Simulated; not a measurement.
## Run report: YbRu₂Si₂, single-point calculation

YbRu₂Si₂ (5 atoms in the cell), computed with DFT PBE, scalar-relativistic, plane waves, PAW, no spin polarisation.

The structure was built on a prototype by a generator; it need not be a known phase. Figures and captions count atoms from 1; the log counts them from 0 in places.

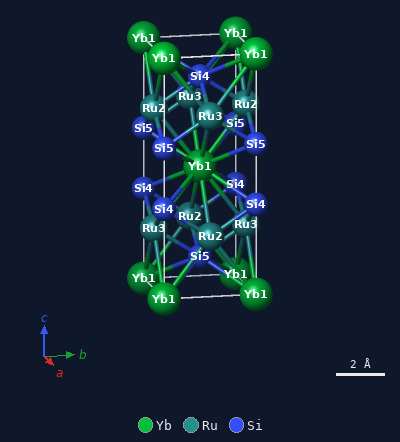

*The input geometry (ball-and-stick view of the cell 2 times as large as that of the calculation, set on its symmetry axes, seen slightly off an axis; atoms are numbered from 1 in the order of the input). An atom can appear more than once, as a periodic image.*

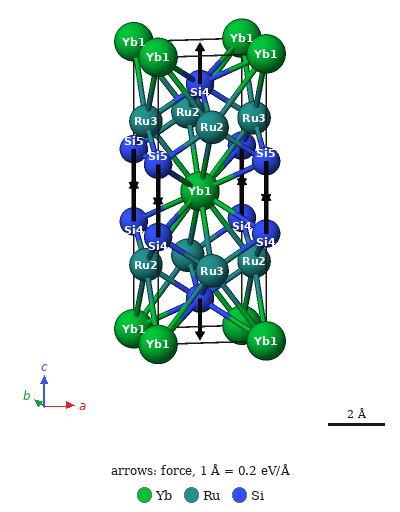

*Forces on the atoms as black arrows (ball-and-stick view of the cell 2 times as large as that of the calculation, set on its symmetry axes, seen slightly off an axis; atoms are numbered from 1 in the order of the input).*

The largest act on Si4, Si5 (0.30 eV/Å). The geometry is not a stationary point of this energy.

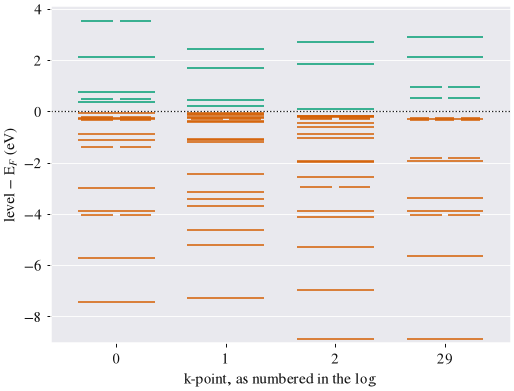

*Kohn–Sham levels near the Fermi level (dotted) at the few k-points that the log prints; levels within 0.02 eV of each other stand side by side.*

The system is metallic on the full mesh.

The input and output of the run follow.

**The input**
```yaml
crystal:
  lattice:
    - [-1.98401787, 1.98401787, 5.19576956]
    - [1.98401787, -1.98401787, 5.19576956]
    - [1.98401787, 1.98401787, -5.19576956]
  atoms:
    - { symbol: Yb, position: [0.0, 0.0, 0.0] }
    - { symbol: Ru, position: [0.75, 0.25, 0.5] }
    - { symbol: Ru, position: [0.25, 0.75, 0.5] }
    - { symbol: Si, position: [0.374, 0.374, 0.0] }
    - { symbol: Si, position: [0.626, 0.626, 0.0] }
basis:
  ecutwfc: 420
kpoints:
  mp_grid: { grid: [6, 6, 6] }
hamiltonian:
  xc: pbe
scf:
  occupations: { method: gaussian, width: 0.1 }
output:
  forces: true
  stress: true
  eigenvalues: true
```

Launched with:
```bash
dft run input.yaml --threads 8 --pin off --max-ram 14336MiB --backend cpu --events-out ev --progress --plain --runs-dir out
```

**Log**
```
basis.fft_grid_basis auto: the FFT boxes are laid along the combinations [[1, 0, 1], [0, 1, 1], [0, 0, 1]] of the cell's own vectors, 3.968, 3.968 and 5.905 Å long. The dense box has 27×27×40 points. Along the cell's own vectors, as sized, it would have 40×40×40, 2.19 times as many. Of the 16 symmetry operations that the crystal satisfies within crystal.symmetry.tolerance (time reversal apart; of a slab, those that keep its plane) the dense box along the cell's own vectors carries 16, and the one as laid loses 12 of those. basis.fft_grid_basis: typed keeps the cell's own vectors: state it where this run's energies or levels are differenced outside the engine with another run's, or held beside a run that keeps those vectors.
Engine: dft, x86_64-unknown-linux-gnu
Pseudopotentials: kind: paw
Pseudopotential: Yb, paw, valence charge 24, recommended cutoff 420 eV (normal), Yb.paw
Pseudopotential: Ru, paw, valence charge 16, recommended cutoff 420 eV (normal), Ru.paw
Pseudopotential: Si, paw, valence charge 4, recommended cutoff 420 eV (normal), Si.paw
Functional definition: PBE
  parameter kappa = 0.804
  parameter beta = 0.06672455060314922
  exchange = pbe_x(kappa = kappa, mu = beta*pi^2/3)
  correlation = pbe_c(beta = beta)
Crystal: 5 atoms, lattice volume = 81.809 Å³
Basis set: ecut = 420 eV, 1597 PW (Γ), FFT grids on a1+a3, a2+a3, a3, exchange–correlation on 54×54×80 points (8 copies of the dense FFT grid, shifted against one another)
Bands: 39, of which v1, the nominal top of the filled ones, is band 32 counted from 1 (31 counted from 0)
Symmetry: 16 space group operations
Space group: I4/mmm (ITA 139), of the structure as read, at distance tolerance 4.3e-5 Å
k-points: 30 of 216
Non-local potential: Yb, projectors of the file, l = 0: 3, l = 1: 2, l = 2: 2, l = 3: 3
Non-local potential: Ru, projectors of the file, l = 0: 3, l = 1: 2, l = 2: 2, l = 3: 1
Non-local potential: Si, projectors of the file, l = 0: 2, l = 1: 2, l = 2: 2
PAW form: soft (Blöchl's): semilocal exchange-correlation on the pseudo side does not see the compensation charge
PAW one-centre angular grid: Yb, 590 points (default); XC on 64 Gauss nodes
PAW one-centre angular grid: Ru, 590 points (default); XC on 64 Gauss nodes
PAW one-centre angular grid: Si, 110 points (default); XC on 64 Gauss nodes
Initial density: superposition of atomic densities (neutral atoms: chi_scale 0, normalization atom), corrected by the library's trained network
Initial wavefunctions: pseudopotential atomic-orbital guess
Functional: x = pbe(κ = 0.804, μ = 0.2195149727645171), c = pbe(β = 0.06672455060314922)
SCF iter   1: F=—  HF=-26827.602996 eV  |F-HF|=—  |Δ(HF+E_count)|=         —  Δρ=1.63e-2  dr2=2.78e-1  ethr=1.77e-3  ⟨swp⟩=6.6  Hψ=5000  notcnv=0
preconditioner: auto → Kerker (q_TF=auto, 2.619 Å⁻¹)  [metal: Δε(μ)=0.023 eV  Ē_g=8.239 eV  σ=0.100 eV  W_gap=0.13  n_scr=32 (ndim 8)  ℏωp=27.8 eV  f_vac=0.000  D(μ)=4.78/eV (n_scr^D=36)]
SCF iter   2: F=—  HF=-26827.590361 eV  |F-HF|=—  |Δ(HF+E_count)|=   1.26e-2  Δρ=5.05e-3  dr2=3.37e-2  ethr=4.34e-4  ⟨swp⟩=1.9  Hψ=1872  notcnv=0
SCF iter   3: F=—  HF=-26827.587623 eV  |F-HF|=—  |Δ(HF+E_count)|=   2.74e-3  Δρ=1.05e-3  dr2=1.80e-3  ethr=5.27e-5  ⟨swp⟩=1.7  Hψ=1258  notcnv=0
SCF iter   4: F=—  HF=-26827.587441 eV  |F-HF|=—  |Δ(HF+E_count)|=   1.81e-4  Δρ=6.47e-4  dr2=2.08e-4  ethr=2.82e-6  ⟨swp⟩=2.1  Hψ=1756  notcnv=0
SCF iter   5: F=—  HF=-26827.587510 eV  |F-HF|=—  |Δ(HF+E_count)|=   6.89e-5  Δρ=3.87e-4  dr2=9.83e-5  ethr=3.26e-7  ⟨swp⟩=2.0  Hψ=2016  notcnv=0
SCF iter   6: F=—  HF=-26827.587467 eV  |F-HF|=—  |Δ(HF+E_count)|=   4.38e-5  Δρ=7.67e-5  dr2=7.09e-6  ethr=1.54e-7  ⟨swp⟩=2.0  Hψ=1976  notcnv=0
SCF iter   7: F=—  HF=-26827.587434 eV  |F-HF|=—  |Δ(HF+E_count)|=   3.23e-5  Δρ=1.16e-4  dr2=1.25e-5  ethr=1.11e-8  ⟨swp⟩=2.0  Hψ=2036  notcnv=0
SCF iter   8: F=—  HF=-26827.587433 eV  |F-HF|=—  |Δ(HF+E_count)|=   1.25e-6  Δρ=4.65e-5  dr2=2.15e-6  ethr=1.11e-8  ⟨swp⟩=2.0  Hψ=1397  notcnv=0
SCF iter   9: F=-26827.587433 eV  HF=-26827.587433 eV  |F-HF|=4.69e-8  |Δ(HF+E_count)|=   1.16e-7  Δρ=4.46e-6  dr2=2.42e-8  ethr=1.56e-10  ⟨swp⟩=9.9  Hψ=6675  notcnv=0
SCF 1 converged in 9 iterations: F = -26827.587433 eV  dr2 = 2.42e-8
  greatest PAW one-centre occupation: 0.998 electrons in one spin orbital (limit 2), on the Ru atom at site 2 (counted from 0), in its partial waves of l = 0
SCF converged after 9 iterations
Free energy (F): -26827.587433 eV
Harris-Foulkes:  -26827.587433 eV  (|F-HF|=4.69e-8)
Internal energy: -26827.558698 eV  (E = F + TS)
E sigma→0 (E₀):  -26827.573065 eV
Entropy (-TS):   -0.028735 eV (-5.747 meV/atom)
Fermi energy:    15.708586 eV
--- Per-component energies (eV) ---
  E_band       = -125.556766
  E_kinetic    = 1481.730514
  E_local      = -9494.839893  (includes V_loc(G=0)·N_el)
  E_nonlocal   = 1277.046027
  E_hartree    = 3859.025015
  E_xc         = -662.558901
  E_vxc        = -785.609106  (∫ρ·V_xc dr)
  E_paw        = -15295.185930  (= ΣΔE_a)
  E_vpaw       = -321.932629  (= ΣTr[D̂ρ^β])
  E_aug_tail   = -0.000298  (compensation charges beyond the density's cutoff)
  E_ewald      = -7992.775231
  E_smearing   = -0.028735  (= −TS)
  E_closure    = -0.000000  (closes the sum)
  Σ components = -26827.587433   (vs F -26827.587433, Δ=0.00e0)
--- Forces (eV/Å), atoms counted from 1 ---
  atom   1  Yb     0.00000000     0.00000000    -0.00000000
  atom   2  Ru    -0.00000000     0.00000000     0.00000000
  atom   3  Ru     0.00000000    -0.00000000     0.00000000
  atom   4  Si     0.00000000    -0.00000000     0.30417783
  atom   5  Si     0.00000000    -0.00000000    -0.30417783
  max |Σ_I F_I| component: 5.55e-17 eV/Å
--- Stress (GPa, compression-positive) ---
        9.087276      -0.000000       0.000000
       -0.000000       9.087276      -0.000000
        0.000000      -0.000000      -3.664644
  P = ⅓ Tr σ = 4.8366 GPa (48.366 kbar)
--- Band table (eV; the first three rows and the last of 30) ---
  k-point 0: bands = ["-56.3988", "-56.3280", "-35.4490", "-26.6192", "-26.6192", "-26.4128", "-26.3268", "-26.2789", "-26.2789", "-7.7452", "-7.7452", "-7.6928", "5.3926", "8.2644", "9.9788", "11.6721", "11.6721", "11.8101", "12.7167", "14.2956", "14.2956", "14.5790", "14.8332", "15.3646", "15.3646", "15.4039", "15.4366", "15.4718", "15.4718", "15.6500", "16.0565", "16.2053", "16.2053", "16.4737", "17.8163", "19.2093", "19.2093", "19.8444", "20.2647"]
  k-point 1: bands = ["-56.3899", "-56.3368", "-35.4480", "-26.6320", "-26.5269", "-26.4016", "-26.3784", "-26.3371", "-26.2700", "-7.7728", "-7.7675", "-7.6878", "5.8999", "8.4437", "10.5009", "11.0810", "12.0243", "12.2838", "12.5531", "13.2698", "14.5035", "14.5972", "14.6182", "15.3054", "15.3447", "15.4042", "15.4138", "15.4420", "15.4871", "15.5429", "15.6020", "15.6459", "15.9303", "16.1515", "17.3986", "18.1498", "20.3340", "20.3893", "21.2548"]
  k-point 2: bands = ["-56.3720", "-56.3543", "-35.4458", "-26.6575", "-26.5738", "-26.3790", "-26.3577", "-26.3391", "-26.2524", "-7.8194", "-7.8120", "-7.6783", "6.8392", "8.7322", "10.4000", "11.5643", "11.8107", "12.7676", "12.7684", "13.1394", "13.7459", "13.7696", "14.6705", "14.8055", "15.0901", "15.2438", "15.3984", "15.4169", "15.4386", "15.4568", "15.4832", "15.5036", "15.5299", "15.8014", "17.5577", "18.4176", "20.4425", "20.5276", "21.4847"]
  k-point 29: bands = ["-56.3988", "-56.3280", "-35.4492", "-26.6193", "-26.6193", "-26.4122", "-26.3266", "-26.2789", "-26.2789", "-7.7439", "-7.7439", "-7.7044", "6.4588", "6.8190", "10.0456", "11.6653", "11.6653", "11.8307", "12.3228", "13.7704", "13.8860", "13.8860", "15.3672", "15.3674", "15.3674", "15.4227", "15.4528", "15.4631", "15.4631", "16.2153", "16.2261", "16.6660", "16.6660", "17.8162", "18.6073", "19.8644", "20.2121", "20.6570", "20.7384"]
```

**Results in brief**

| quantity | value |
| --- | --- |
| outcome | converged |
| space group (tolerance 0.01 Å) | I4/mmm (139) |
| electrons treated | 64 |
| free energy | −26827.5874 eV |
| Fermi energy | 15.709 eV |
| gap on the k-point mesh | none (metallic) |
| pressure | 4.84 GPa |
| largest force (length of the vector) | 0.304 eV/Å |
| hardware | 8 threads of Intel Xeon @ 2.90GHz (Ice Lake), 32 GiB of memory available, shared host |
| wall time | 1 s (CPU time 5.9 s) |
| peak memory | 0.59 GiB |
